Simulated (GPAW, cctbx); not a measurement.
## Bonding in SnSe as X-rays see it

Question: by how much does bonding change the X-ray structure factors of SnSe, how firmly does DFT give the change, and what does a routine refinement make of it?

The structure was built from the rock-salt structure type, with a starting volume within about 10 % of a database entry's, and then relaxed; it need not be the stable form. All numbers below are calculated.

### 1. Find the equilibrium geometry

The density hangs on the geometry, so cell and atoms are relaxed first, with the symmetry held. The cutoff is set higher than for the density because stress converges slowly with plane waves.

Settings: GPAW 26.7.0, PBE, 570 eV, 4×4×4 k-points, Fermi–Dirac width 0.05 eV, BFGS to 0.03 eV/Å.

```text
cell
1.0
     0.000000000    3.010705727    3.010705727
     3.010705727    0.000000000    3.010705727
     3.010705727    3.010705727    0.000000000
Sn Se
1 1
Direct
0.000000000 0.000000000 0.000000000
0.500000000 0.500000000 0.500000000
```

```console
$ OMP_NUM_THREADS=1 mpirun -n 4 gpaw python run.py > gpaw.log
```

```text
BFGS:    0       -8.457612        0.112248
BFGS:    1       -8.457994        0.092835
BFGS:    2       -8.458809        0.004466
cell  4.2381 4.2381 4.2381  60.00 60.00 60.00
volume 53.826 A^3, largest force 0.000 eV/A, largest stress 0.03 GPa
```

After 2 steps the volume has changed by -1.4 % and the energy by -0.001 eV; the largest stress left is 0.03 GPa. It took 12 s on 4 cores of Arm Neoverse N1 (shared host), peak memory 0.7 GiB.

Relaxed structure: Fm-3m (no. 225), a = 5.9936 Å, b = 5.9936 Å, c = 5.9936 Å, α = 90.00°, β = 90.00°, γ = 90.00°.

| atom | mult. | x | y | z |
| --- | --- | --- | --- | --- |
| Sn1 | 4 | 0 | 0 | 0 |
| Se1 | 4 | 1/2 | 0 | 0 |

### 2. The all-electron density

X-rays see the whole electron density, so the PAW density is rebuilt with its core regions. Subtracting spherical free atoms from the same code cancels the cores and leaves the deformation density Δρ, the part due to bonding.

Settings: PBE, 450 eV, 6×6×6 k-points, Fermi–Dirac width 0.05 eV; primitive cell of 2 atoms.

```console
$ OMP_NUM_THREADS=1 mpirun -n 4 gpaw python run.py > gpaw.log
```

```text
|iter:   1|       0s |   -8.515606 | -0.12 |       |
|iter:   2|       0s |   -8.484529 | -2.18 | -1.33 |
|iter:   3|       0s |   -8.379199 | -2.07 | -1.38 |
...
|iter:   6|       1s |   -8.380956c| -5.79 | -3.28 |
|iter:   7|       2s |   -8.380957c| -6.87 | -3.82 |
|iter:   8|       2s |   -8.380957c| -7.74c| -4.57c|
```

```text
grid (42, 42, 42)  electrons 84.000  moved by bonding 0.314 e
deformation density beyond 0.5 A of the nuclei: max 0.044, min -0.029 e/A^3
atom        x       y       z   Voronoi charge  moment
Sn1    0.0000  0.0000  0.0000      0.230       0.00
Se2    0.5000  0.5000  0.5000     -0.230       0.00
mean inner potential of superposed free atoms 16.100 V
total magnetic moment 0.000 muB
```

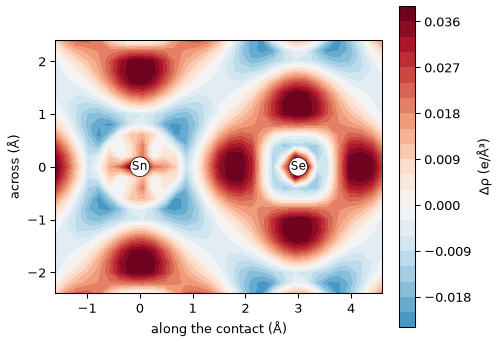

Deformation density in a plane through the shortest contact of the Sn atom at the origin; red gains electrons, blue loses them.

Se gains most (-0.23 e) and Sn loses most (+0.23 e), as electronegativity suggests. Such charges fall far short of formal ones, since overlapping free atoms already put density on their neighbours. Along the shortest contact from the Sn atom at the map's origin, Sn–Se at 3.00 Å, Δρ is +0.03 e/Å³ at the midpoint and highest, +0.04, 1.83 Å from Sn (points within 0.5 Å of a nucleus left out): little piles up between the atoms. Point values carry grid noise of about 0.01 e/Å³. The run needed 8 iterations, 7.6 s.

### 3. Structure factors

The Fourier components of Δρ, added to those of the free atoms, give the static X-ray structure factors; the Mott–Bethe relation turns them into the Fourier components V of the potential that fast electrons feel.

```text
static structure factors of the conventional cell: F in electrons, V (Mott-Bethe) in volts
   h  k  l      d  |F| table  |F| free   |F| DFT   change   |V| free  |V| DFT  change %
   1  1  1  3.4604    56.881    56.900    56.293   -0.607     1.810    1.965      8.6
   0  2  0  2.9968   282.724   282.841   283.206    0.365    10.163   10.093     -0.7
   0  2  2  2.1191   255.060   255.024   254.797   -0.227     7.741    7.762      0.3
   1  3  1  1.8071    47.777    47.784    48.107    0.323     1.127    1.105     -2.0
   2  2  2  1.7302   236.086   235.892   235.536   -0.356     6.380    6.402      0.4
   0  4  0  1.4984   221.370   221.108   221.425    0.317     5.491    5.476     -0.3
   1  3  3  1.3750    41.227    41.313    41.420    0.108     0.913    0.909     -0.5
   0  4  2  1.3402   209.231   208.978   209.052    0.074     4.857    4.854     -0.1
   2  4  2  1.2234   198.881   198.674   198.668   -0.006     4.376    4.376      0.0
   3  3  3  1.1535    36.772    36.930    36.943    0.013     0.767    0.766     -0.0
   1  5  1  1.1535    36.772    36.930    36.900   -0.030     0.767    0.768      0.1
   0  4  4  1.0595   181.961   181.859   181.884    0.025     3.684    3.683     -0.0
   1  5  3  1.0131    33.886    34.141    34.101   -0.040     0.652    0.653      0.1
   2  4  4  0.9989   174.921   174.852   174.858    0.006     3.423    3.423     -0.0
```

The largest X-ray change is -0.61 e on 111, 1.1 % of |F|. For electrons V goes as (Z − F)/g², so a change of F counts against Z − F, which is small at low angle and wherever the atoms' terms cancel: |V| of 111 moves by +8.6 % (1.81 to 1.97 V) against -1.1 % in |F|. The last three rows change by 0.04 e or less, against 0.61 e at the top: the effect is concentrated at low angle. The tabulated Hartree–Fock atoms differ from the free DFT atoms by up to 0.26 e, so the choice of reference atom matters too.

### 4. The functional ladder

The same geometry is run with other functionals, to see whether the bonding signal is larger than the spread between approximations. Free atoms are LDA for LDA and PBE otherwise, meta-GGAs and hybrids keep PBE cores; hybrids take a coarser mesh, so PBE is repeated on it.

```
                 run  ΔF 111 (e)  ΔF 020 (e)  ΔF 222 (e)  q(Se) (e)  moved (e)     time
                 PBE      -0.607      +0.365      -0.356     -0.230      0.314    7.6 s
                 LDA      -0.573      +0.302      -0.352     -0.215      0.293    8.2 s
              revPBE      -0.624      +0.384      -0.353     -0.240      0.339    8.2 s
              r2SCAN      -0.708      +0.452      -0.395     -0.267      0.369     18 s
         HSE06 3×3×3      -0.682      +0.276      -0.331     -0.256      0.344  4.2 min
           PBE 3×3×3      -0.598      +0.268      -0.325     -0.216      0.289    6.4 s
          PBE 300 eV      -0.611      +0.359      -0.338     -0.230      0.332    6.9 s
          PBE 650 eV      -0.607      +0.364      -0.355     -0.230      0.318    8.8 s
           PBE 3×3×3      -0.598      +0.268      -0.325     -0.216      0.289    6.4 s
PBE 150 eV (unsound)      -0.734      +0.149      -0.873     -0.221      0.455    5.7 s
```

At the base's settings ΔF(111) spans -0.708 to -0.573 e, a spread of 22 % of the PBE value; over the three listed reflections the spread is at most 41 %, so the sign holds and the size hangs on the functional. Like for like on the coarse mesh, ΔF(111) goes from -0.598 e (PBE) to -0.682 e (HSE06), at 39 times the time; the mesh alone moves PBE by +0.009 e. The run marked unsound (cutoff far too low) misses ΔF(111) by 0.127 e. The hybrid runs use crystal symmetry and a single coarse mesh, with no separate check of either. Times are from shared hosts.

### 5. What a spherical-atom refinement makes of it

Routine crystallography fits spherical atoms. To see the bias, intensities are simulated from tabulated atoms plus the DFT change ΔF, so that bonding alone can misfit (1806 reflections of the full sphere, merged to the counts below, to 0.5 Å, 1 % proportional noise plus counting noise, assumed isotropic U as listed, Δρ smeared by the mean U) and refined with cctbx over different ranges.

```
                    range  data      R1  GooF  U Sn1 (true 0.0083)  U Se1 (true 0.0096)  largest shift (Å)  Δρ max, min (e/Å³)
                 all data    69  0.0022  1.30               0.0083               0.0096             0.0000         0.15, -0.08
 low resolution, d > 0.84    19  0.0020  1.51               0.0083               0.0096             0.0000         0.05, -0.04
     high order, d < 0.75    44  0.0024  1.18               0.0083               0.0096             0.0000         0.08, -0.08
occupancies free, d > 0.7    31  0.0020  1.39               0.0083               0.0096             0.0000         0.08, -0.07
```

With all data GooF is 1.30, so at this noise the bonding hardly shows; the top residual peak, near noise level, lies 2.12 Å from Se and 2.12 Å from Se. No U is off by more than 3 s.u. at low resolution. Symmetry fixes every coordinate, so the shifts are zero by construction. With Sn1 held at 1 and the scale free, the other occupancies refine to Se1 1.000(0.001), within three s.u. of full.

### 6. Answer

Bonding moves 0.31 e in the primitive cell of SnSe and changes the structure factors of the conventional cell in the table above by at most 0.61 e (111, 1.1 %). The shortest bond, Sn–Se, has Δρ = +0.03 e/Å³ at its midpoint. At the base's settings ΔF(111) spans -0.708 to -0.573 e, a spread of 22 % of the PBE value; over the three listed reflections the spread is at most 41 %, so the sign holds and the size hangs on the functional. With all data GooF is 1.30, so at this noise the bonding hardly shows. Limits: static density, frozen cores, no spin–orbit coupling.

[Outputs are excerpts: Python notices, other lines and further rows are left out; steps that failed or that the build refused (PBEsol, TPSS) are not shown.]

[Logs are printed without paths, hosts, clocks, repeated set-up lines and the standing remarks that a program may print on its own settings, such as how far it seeks lower states.]
